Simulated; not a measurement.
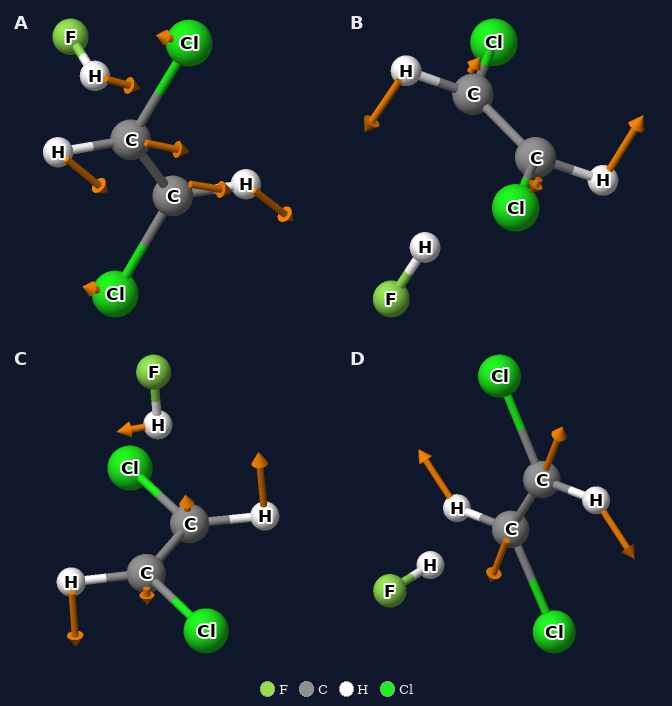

4 normal modes of one molecule or complex, as arrows. Harmonic vibrations computed with RKS PBE0-D4/def2-TZVP at a stationary point of the same level.

**Match the panels to the wavenumbers 77 cm⁻¹, 239 cm⁻¹, 824 cm⁻¹, 1649 cm⁻¹.**

A: 239 cm⁻¹
B: 824 cm⁻¹
C: 77 cm⁻¹
D: 1649 cm⁻¹

Time and hardware: the PBE0-D4/def2-TZVP vibrational analysis behind this (8 atoms in its input) took 78 s (wall time) on 4 threads (processor not recorded). The program was a development build.
